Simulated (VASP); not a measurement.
# From one sheet to two: 1T-TiSe2 monolayer, part 3 of 5

What are the lattice, gap and band positions of 1T-TiSe2 monolayer, and what does a second sheet change?

VASP 6.6.1, plane waves and PAW; the level of theory is named at each step.

So far. Step 6 (The slab in a field, field 0.1): Energy at zero smearing: -18.97275 eV.

## Step 7: With spin-orbit coupling

This step: PBE with D3(BJ), spin-orbit coupling, no spin polarisation; plane waves and PAW (Ti, Se) (VASP 6.6.1).

For heavy elements spin-orbit coupling shifts the highest filled levels.

Input file INCAR:

```
SYSTEM = TiSe2
PREC = Normal
ENCUT = 350
EDIFF = 1E-06
NELM = 120
ISMEAR = 0
SIGMA = 0.03
LREAL = .FALSE.
ALGO = Fast
GGA = PE
IVDW = 12
LNONCOLLINEAR = .TRUE.
MAGMOM = 0 0 0 0 0 0 0 0 0
NBANDS = 28
GGA_COMPAT = .FALSE.
LASPH = .TRUE.
LSORBIT = .TRUE.
LMAXMIX = 4
LWAVE = .FALSE.
LCHARG = .FALSE.
KPAR = 4
IDIPOL = 3
LDIPOL = .TRUE.
DIPOL = 0.5 0.5 0.5
```

Input file POSCAR:

```
TiSe2
1.0
    3.4617157883      0.0000000000      0.0000000000
   -1.7308578941      2.9979338133      0.0000000000
    0.0000000000      0.0000000000     22.0000000000
Ti Se
1 2
Direct
    0.0000000000      0.0000000000      0.5000000000
    0.3333333333      0.6666666667      0.4284213843
    0.6666666667      0.3333333333      0.5715786157
```

Input file KPOINTS:

```
Automatic mesh
0
Gamma
12 12 1
0 0 0
```

Input file KPOINTS_OPT:

```
Line mode
14
Line-mode
Reciprocal
  0.00000000   0.00000000   0.00000000 GAMMA
  0.50000000   0.00000000   0.00000000 M

  0.50000000   0.00000000   0.00000000 M
  0.33333333   0.33333333   0.00000000 K

  0.33333333   0.33333333   0.00000000 K
  0.00000000   0.00000000   0.00000000 GAMMA
```

PAW data sets: Ti and Se (PBE family, release 64).

Run with:

```sh
$ mpirun -np 4 vasp_ncl
```

The program printed:

```text
[... set-up lines as in an earlier step ...]
 entering main loop
       N       E                     dE             d eps       ncg     rms          rms(c)
DAV:   1     0.106278203377E+03    0.10628E+03   -0.39590E+03  1072   0.600E+02
DAV:   2    -0.245832007564E+01   -0.10874E+03   -0.10209E+03  1452   0.156E+02
DAV:   3    -0.204034716081E+02   -0.17945E+02   -0.17255E+02  1360   0.684E+01
DAV:   4    -0.210484234651E+02   -0.64495E+00   -0.64260E+00  1324   0.148E+01
[...]
RMM:  22    -0.180857788487E+02   -0.10513E-05   -0.17501E-07   692   0.230E-03    0.815E-04
RMM:  23    -0.180857806095E+02   -0.17608E-05   -0.16266E-07   745   0.178E-03    0.349E-04
RMM:  24    -0.180857806660E+02   -0.56461E-07   -0.11987E-08   348   0.757E-04
   1 F= -.19015831E+02 E0= -.19015610E+02  d E =-.443202E-03  mag=    -0.0000     0.0000     0.0000
 Start KPOINTS_OPT (optional k-point list driver)
k-point batch [1-19\42]
       N       E                     dE             ncg
DAV:   1    -0.383003254387E+03   -0.54776E+04     1072
DAV:   2    -0.209794853190E+04   -0.17149E+04     1380
DAV:   3    -0.236719347760E+04   -0.26924E+03     1332
DAV:   4    -0.237819988622E+04   -0.11006E+02     1256
DAV:   5    -0.237846618386E+04   -0.26630E+00     1320
DAV:   6    -0.237847412946E+04   -0.79456E-02     1272
DAV:   7    -0.237847445074E+04   -0.32128E-03     1400
DAV:   8    -0.237847445739E+04   -0.66528E-05     1216
DAV:   9    -0.237847445765E+04   -0.25951E-06      888
[...]
k-point batch [39-42\42]
       N       E                     dE             ncg
DAV:   1     0.560146929821E+04   -0.18809E+03      224
DAV:   2     0.530845082641E+04   -0.29302E+03      240
DAV:   3     0.525758885366E+04   -0.50862E+02      340
DAV:   4     0.525436210887E+04   -0.32267E+01      276
DAV:   5     0.525422773740E+04   -0.13437E+00      284
DAV:   6     0.525422379405E+04   -0.39434E-02      292
DAV:   7     0.525422371226E+04   -0.81787E-04      292
DAV:   8     0.525422370723E+04   -0.50265E-05      308
DAV:   9     0.525422370719E+04   -0.42570E-07      212
```

Elapsed: 56 s, on 4 MPI ranks of Intel Xeon Platinum 8488C (Sapphire Rapids), shared host; peak memory 1.7 GiB; 3.5 min of CPU time.

Parts of OUTCAR (step 7):

```text
 Edisp (eV)   -0.93005

  Total       0.02119     0.02119    -0.03500     0.00000     0.00000     0.00000
  in kB       0.14873     0.14873    -0.24563     0.00000     0.00000     0.00000
  external pressure =        0.02 kB  Pullay stress =        0.00 kB

 POSITION                                       TOTAL-FORCE (eV/Angst)
 -----------------------------------------------------------------------------------
      0.00000      0.00000     11.00000        -0.000000      0.000000      0.000000
     -0.00000      1.99862      9.42527        -0.000000      0.000000      0.006942
      1.73086      0.99931     12.57473         0.000000      0.000000     -0.006942
 -----------------------------------------------------------------------------------
    total drift:                                0.000000      0.000000      0.000000

  FREE ENERGIE OF THE ION-ELECTRON SYSTEM (eV)
  ---------------------------------------------------
  free  energy   TOTEN  =       -19.0158314782 eV

  energy  without entropy=      -19.0153882760  energy(sigma->0) =      -19.01560988

[... 1 part as in an earlier step ...]

[... 2 further parts left out ...]
[key lines of the parts left out:]
E-fermi :  -2.8591
```

This step gave:

```yaml
electronic_cycles: 24
free_energy_toten: -19.02 eV
energy_at_zero_smearing: -19.02 eV
fermi_energy: -2.859 eV
dipole_moment: 0, 0, 0 e·Å
```

## Step 8: The ladder

Times are for 4 MPI ranks of Intel Xeon Platinum 8488C (Sapphire Rapids), shared host. Results by setting:

```
no.                              run  electronic cycles  bands  pressure (GPa)  time  memory (GiB)
  1  work function of the clean slab                 22     16       -0.006217  14 s          0.57
  2                     field series                 21     14       -0.006102  10 s          0.74
  3                     field series                 21     14       -0.006038  10 s          0.72
  4         with spin orbit coupling                 24     28        0.001728  56 s           1.7
```

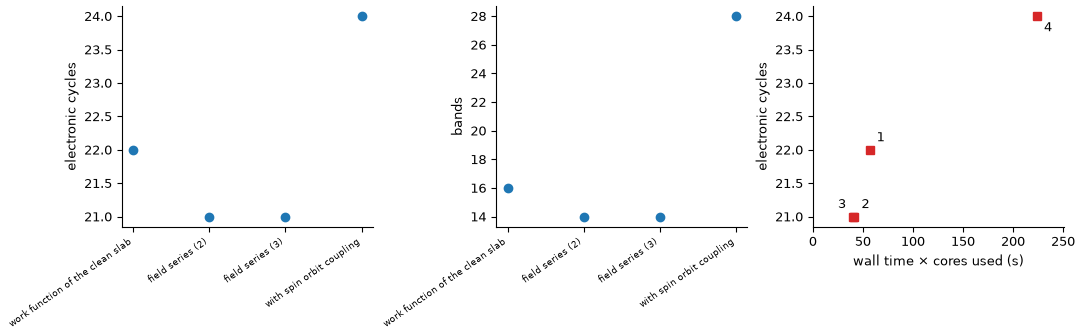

The series as plots; the last panel sets the first result against cost, with the runs numbered as in the table.

## Step 9: A rigid stacking

This step: PBE with D3(BJ), no spin polarisation; plane waves and PAW (Ti, Se) (VASP 6.6.1).

System of this step: bilayer of 1T-TiSe2 monolayer. The cell holds 6 atoms: 2 Ti and 4 Se. Cell: a = 3.462 Å, b = 3.462 Å, c = 26.399 Å, α = 90.0°, β = 90.0°, γ = 120.0°. upper sheet same orientation, shifted by (0.00, 0.00). Vacuum lies along c.

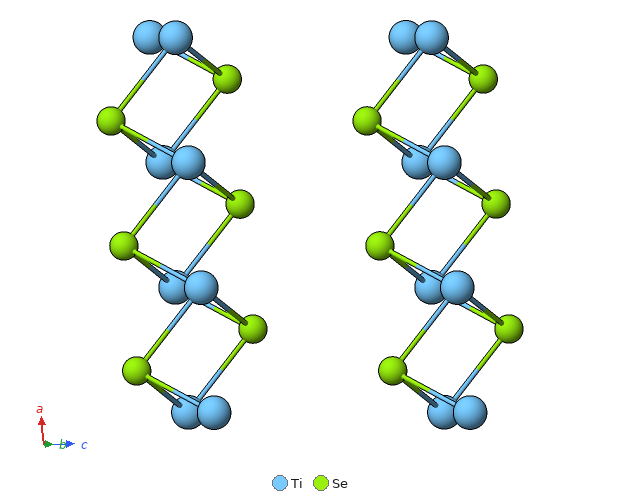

The cell of this step (titanium blue, selenium green). 3×1×1 cells are drawn. Some periodic images of atoms are drawn too.

Two rigid sheets are set at a typed distance in several high-symmetry stackings, to find where to start. The upper sheet is shifted or turned in the plane and never flipped over.

Input file INCAR:

```
SYSTEM = TiSe2
PREC = Normal
ENCUT = 350
EDIFF = 1E-05
NELM = 120
ISMEAR = 0
SIGMA = 0.03
LREAL = .FALSE.
ALGO = Fast
GGA = PE
IVDW = 12
NBANDS = 22
LASPH = .TRUE.
LORBIT = 11
LWAVE = .FALSE.
LCHARG = .FALSE.
KPAR = 4
IDIPOL = 3
LDIPOL = .TRUE.
DIPOL = 0.5 0.5 0.5
```

Input file POSCAR:

```
TiSe2
1.0
    3.4617157883      0.0000000000      0.0000000000
   -1.7308578941      2.9979338133      0.0000000000
    0.0000000000      0.0000000000     26.3989181816
Ti Se
2 4
Direct
    0.0000000000      0.0000000000      0.3816341800
    0.0000000000      0.0000000000      0.6183658200
    0.3333333300      0.6666666700      0.3219828900
    0.6666666700      0.3333333300      0.4412854700
    0.3333333300      0.6666666700      0.5587145300
    0.6666666700      0.3333333300      0.6780171100
```

KPOINTS is that of step 7.

Run with:

```sh
$ mpirun -np 4 vasp_std
```

The program printed:

```text
[banner, memory and clock lines left out]
running    4 mpi-ranks, on    1 nodes
 distrk:  each k-point on    1 cores,    4 groups
 distr:  one band on    1 cores,    1 groups

 POSCAR found type information on POSCAR TiSe
 POSCAR found :  2 types and       6 ions
 LDA part: xc-table for (Slater+PW92), standard interpolation
 POSCAR, INCAR and KPOINTS ok, starting setup
 FFT: planning ... GRIDC
 FFT: planning ... GRID_SOFT
 FFT: planning ... GRID
 WAVECAR not read
 entering main loop
       N       E                     dE             d eps       ncg     rms          rms(c)
DAV:   1     0.227873717570E+03    0.22787E+03   -0.88917E+03   836   0.831E+02
DAV:   2    -0.535087414163E+01   -0.23322E+03   -0.22378E+03  1154   0.207E+02
DAV:   3    -0.407023488275E+02   -0.35351E+02   -0.33883E+02  1122   0.871E+01
DAV:   4    -0.419471599407E+02   -0.12448E+01   -0.12283E+01  1032   0.183E+01
DAV:   5    -0.419748168701E+02   -0.27657E-01   -0.27648E-01  1002   0.272E+00    0.214E+01
RMM:   6    -0.386478395374E+02    0.33270E+01   -0.56151E+01   905   0.398E+01    0.957E+00
RMM:   7    -0.369870921169E+02    0.16607E+01   -0.24832E+01   859   0.311E+01    0.109E+01
RMM:   8    -0.361419685140E+02    0.84512E+00   -0.60986E+00   836   0.168E+01    0.423E+00
RMM:   9    -0.361027406830E+02    0.39228E-01   -0.10888E+00   945   0.651E+00    0.197E+00
RMM:  10    -0.360869962524E+02    0.15744E-01   -0.58113E-01   983   0.347E+00    0.805E-01
RMM:  11    -0.360775137896E+02    0.94825E-02   -0.65848E-02  1008   0.139E+00    0.256E-01
RMM:  12    -0.360784833860E+02   -0.96960E-03   -0.17640E-02  1025   0.507E-01    0.178E-01
RMM:  13    -0.360792793315E+02   -0.79595E-03   -0.38593E-03  1052   0.305E-01    0.266E-01
RMM:  14    -0.360786305043E+02    0.64883E-03   -0.25945E-03   997   0.291E-01    0.785E-02
RMM:  15    -0.360786725552E+02   -0.42051E-04   -0.92592E-04  1044   0.116E-01    0.166E-02
RMM:  16    -0.360788289454E+02   -0.15639E-03   -0.14674E-04   999   0.572E-02    0.220E-02
RMM:  17    -0.360788988827E+02   -0.69937E-04   -0.70803E-05   906   0.402E-02    0.144E-02
RMM:  18    -0.360789510020E+02   -0.52119E-04   -0.38163E-05   781   0.225E-02    0.127E-02
RMM:  19    -0.360789927776E+02   -0.41776E-04   -0.18314E-05   678   0.177E-02    0.815E-03
RMM:  20    -0.360790031550E+02   -0.10377E-04   -0.11086E-05   605   0.195E-02    0.402E-03
RMM:  21    -0.360790193776E+02   -0.16223E-04   -0.71236E-06   571   0.113E-02    0.699E-03
RMM:  22    -0.360790340615E+02   -0.14684E-04   -0.50142E-06   541   0.101E-02    0.232E-03
RMM:  23    -0.360790371816E+02   -0.31201E-05   -0.39260E-07   350   0.460E-03
   1 F= -.38276227E+02 E0= -.38275419E+02  d E =-.161615E-02
```

It took 16 s on 4 MPI ranks; peak memory 0.84 GiB.

OUTCAR, selected parts (step 9):

```text
   k-points           NKPTS =     19   k-points in BZ     NKDIM =     19   number of bands    NBANDS=     22

   ENCUT  =  350.0 eV  25.72 Ry    5.07 a.u.   5.28  5.28 40.27*2*pi/ulx,y,z

   NELECT =      32.0000    total number of electrons

 dipolmoment           0.000000      0.000000     -0.000000 electrons x Angstroem

 E-fermi :  -1.2051

 k-point     1 :       0.0000    0.0000    0.0000
  band No.  band energies     occupation
    ...
      8      -3.2488      2.00000
      9      -3.2488      2.00000
     10      -3.2303      2.00000
     11      -3.2303      2.00000
     12      -2.1199      2.00000
     13      -0.6873      0.00000
     14      -0.6873      0.00000
     15      -0.6828      0.00000
     16      -0.6828      0.00000
     17      -0.5649      0.00000
    ...

 Edisp (eV)   -2.19719

  Total      -0.22246    -0.22246    -0.77226    -0.00000    -0.00000     0.00000
  in kB      -1.30095    -1.30095    -4.51623    -0.00000    -0.00000     0.00000
  external pressure =       -2.37 kB  Pullay stress =        0.00 kB

 POSITION                                       TOTAL-FORCE (eV/Angst)
 -----------------------------------------------------------------------------------
      0.00000      0.00000     10.07473        -0.000000      0.000000      0.122370
      0.00000      0.00000     16.32419        -0.000000      0.000000     -0.122370
     -0.00000      1.99862      8.50000         0.000000      0.000000     -0.004652
      1.73086      0.99931     11.64946         0.000000      0.000000      0.007248
     -0.00000      1.99862     14.74946        -0.000000      0.000000     -0.007248
      1.73086      0.99931     17.89892        -0.000000     -0.000000      0.004652
 -----------------------------------------------------------------------------------
    total drift:                                0.000000      0.000000     -0.000000

  FREE ENERGIE OF THE ION-ELECTRON SYSTEM (eV)
  ---------------------------------------------------
  free  energy   TOTEN  =       -38.2762271766 eV

  energy  without entropy=      -38.2746110285  energy(sigma->0) =      -38.27541910

 vacuum level on the upper side and lower side of the slab         3.791         3.791

[... 1 part as in an earlier step ...]

[... 14 further parts left out ...]
```

This step gave:

```
electronic cycles       : 23
electrons               : 32
free energy (TOTEN)     : -38.28 eV
energy at zero smearing : -38.28 eV
Fermi energy            : -1.205 eV
```

Force by atom:

```
atom  x (eV/Å)  y (eV/Å)  z (eV/Å)   size
 Ti1     0.000     0.000     0.122  0.122
 Ti2     0.000     0.000    -0.122  0.122
 Se3     0.000     0.000    -0.005  0.005
 Se4     0.000     0.000     0.007  0.007
 Se5     0.000     0.000    -0.007  0.007
 Se6     0.000     0.000     0.005  0.005
```

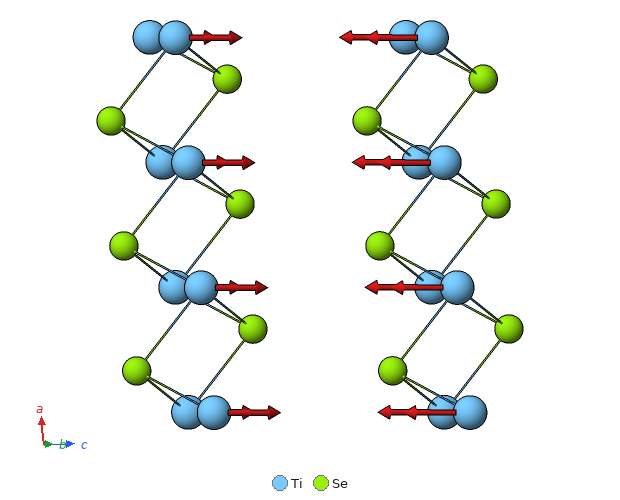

Force as arrows, the longest 0.122 eV/Å. 3×1×1 cells are drawn. Some periodic images of atoms are drawn too.

Energy at zero smearing: -38.27542 eV.

## Step 10: A rigid stacking

INCAR is that of step 9.

Input file POSCAR:

```
TiSe2
1.0
    3.4617157883      0.0000000000      0.0000000000
   -1.7308578941      2.9979338133      0.0000000000
    0.0000000000      0.0000000000     26.3989181816
Ti Se
2 4
Direct
    0.0000000000      0.0000000000      0.3816341800
    0.3333333300      0.6666666700      0.6183658200
    0.3333333300      0.6666666700      0.3219828900
    0.6666666700      0.3333333300      0.4412854700
    0.6666666700      0.3333333300      0.5587145300
    0.0000000000      1.0000000000      0.6780171100
```

KPOINTS is that of step 9.

Run with:

```sh
$ mpirun -np 4 vasp_std
```

The program printed:

```text
[... set-up lines as in an earlier step ...]
 entering main loop
       N       E                     dE             d eps       ncg     rms          rms(c)
DAV:   1     0.227631224860E+03    0.22763E+03   -0.88911E+03   836   0.831E+02
DAV:   2    -0.370585024258E+01   -0.23134E+03   -0.22152E+03  1132   0.207E+02
DAV:   3    -0.405015654898E+02   -0.36796E+02   -0.35278E+02  1160   0.890E+01
DAV:   4    -0.417650536588E+02   -0.12635E+01   -0.12463E+01  1048   0.185E+01
[...]
RMM:  21    -0.359441766997E+02   -0.16633E-04   -0.75255E-06   528   0.108E-02    0.234E-03
RMM:  22    -0.359441893634E+02   -0.12664E-04   -0.41508E-06   482   0.892E-03    0.523E-03
RMM:  23    -0.359441982290E+02   -0.88656E-05   -0.12390E-06   408   0.769E-03
   1 F= -.38138348E+02 E0= -.38137551E+02  d E =-.159462E-02
```

Run time: 17 s. Hardware: 4 MPI ranks; peak memory 0.82 GiB; 56 s of CPU time.

From OUTCAR (step 10):

```text
 Edisp (eV)   -2.19415

  Total      -0.01624    -0.01624     0.28079    -0.00000     0.00000     0.00000
  in kB      -0.09499    -0.09499     1.64209    -0.00000     0.00000     0.00000
  external pressure =        0.48 kB  Pullay stress =        0.00 kB

 POSITION                                       TOTAL-FORCE (eV/Angst)
 -----------------------------------------------------------------------------------
      0.00000      0.00000     10.07473         0.000000      0.000000      0.180414
     -0.00000      1.99862     16.32419         0.000000     -0.000000     -0.180414
     -0.00000      1.99862      8.50000        -0.000000      0.000000     -0.009457
      1.73086      0.99931     11.64946         0.000000     -0.000000     -0.436420
      1.73086      0.99931     14.74946        -0.000000      0.000000      0.436420
      0.00000      0.00000     17.89892         0.000000      0.000000      0.009457
 -----------------------------------------------------------------------------------
    total drift:                               -0.000008      0.000004      0.000001

  FREE ENERGIE OF THE ION-ELECTRON SYSTEM (eV)
  ---------------------------------------------------
  free  energy   TOTEN  =       -38.1383484023 eV

  energy  without entropy=      -38.1367537792  energy(sigma->0) =      -38.13755109

[... 2 parts as in an earlier step ...]

[... 1 further part left out ...]
[key lines of the parts left out:]
E-fermi :  -1.2016
```

Energy at zero smearing: -38.13755 eV.

## Step 11: A rigid stacking

INCAR is that of step 10.

Input file POSCAR:

```
TiSe2
1.0
    3.4617157883      0.0000000000      0.0000000000
   -1.7308578941      2.9979338133      0.0000000000
    0.0000000000      0.0000000000     26.3989181816
Ti Se
2 4
Direct
    0.0000000000      0.0000000000      0.3816341800
    0.6666666700      0.3333333300      0.6183658200
    0.3333333300      0.6666666700      0.3219828900
    0.6666666700      0.3333333300      0.4412854700
    1.0000000000      0.0000000000      0.5587145300
    0.3333333300      0.6666666700      0.6780171100
```

KPOINTS is that of step 10.

Run with:

```sh
$ mpirun -np 4 vasp_std
```

The program printed:

```text
[... set-up lines as in an earlier step ...]
 entering main loop
       N       E                     dE             d eps       ncg     rms          rms(c)
DAV:   1     0.227814410824E+03    0.22781E+03   -0.88864E+03   836   0.831E+02
DAV:   2    -0.469562510879E+01   -0.23251E+03   -0.22092E+03  1166   0.207E+02
DAV:   3    -0.407480666052E+02   -0.36052E+02   -0.34661E+02  1120   0.890E+01
DAV:   4    -0.419264530336E+02   -0.11784E+01   -0.11586E+01  1046   0.184E+01
[...]
RMM:  18    -0.360481584757E+02   -0.53730E-04   -0.32649E-05   757   0.218E-02    0.135E-02
RMM:  19    -0.360482046548E+02   -0.46179E-04   -0.16226E-05   665   0.199E-02    0.633E-03
RMM:  20    -0.360482121058E+02   -0.74510E-05   -0.11398E-05   548   0.127E-02
   1 F= -.38244755E+02 E0= -.38244019E+02  d E =-.147248E-02
```

Run time: 15 s. Hardware: 4 MPI ranks; peak memory 0.82 GiB.

OUTCAR, selected parts (step 11):

```text
 Edisp (eV)   -2.19654

  Total      -0.21719    -0.21719    -0.39858    -0.00000    -0.00000     0.00000
  in kB      -1.27012    -1.27012    -2.33089    -0.00000    -0.00000     0.00000
  external pressure =       -1.62 kB  Pullay stress =        0.00 kB

 POSITION                                       TOTAL-FORCE (eV/Angst)
 -----------------------------------------------------------------------------------
      0.00000      0.00000     10.07473        -0.000000     -0.000000      0.079699
      1.73086      0.99931     16.32419        -0.000000     -0.000000     -0.079699
     -0.00000      1.99862      8.50000         0.000000      0.000000      0.002723
      1.73086      0.99931     11.64946         0.000000     -0.000000     -0.048774
      0.00000      0.00000     14.74946        -0.000000     -0.000000      0.048774
     -0.00000      1.99862     17.89892        -0.000000     -0.000000     -0.002723
 -----------------------------------------------------------------------------------
    total drift:                                0.000008     -0.000004     -0.000005

  FREE ENERGIE OF THE ION-ELECTRON SYSTEM (eV)
  ---------------------------------------------------
  free  energy   TOTEN  =       -38.2447547458 eV

  energy  without entropy=      -38.2432822697  energy(sigma->0) =      -38.24401851

[... 2 parts as in an earlier step ...]

[... 1 further part left out ...]
[key lines of the parts left out:]
E-fermi :  -1.2133
```

Energy at zero smearing: -38.24402 eV.

[end of part 3 of 5]

[Lines on the potential files, build, host, timing and source positions are cut from VASP's logs without a mark.]

[Logs are printed without paths, hosts, clocks, repeated set-up lines and the standing remarks that a program may print on its own settings, such as how far it seeks lower states.]

[Hosts, paths, dates, database ids (printed as entryN), source tags and the programs' standing remarks are cut or masked in the printed files.]

[Runs that stopped without an error message from VASP are left out.]

[In band tables of VASP the shares of atoms and orbitals are scaled to a sum of 1 inside the atoms' spheres.]
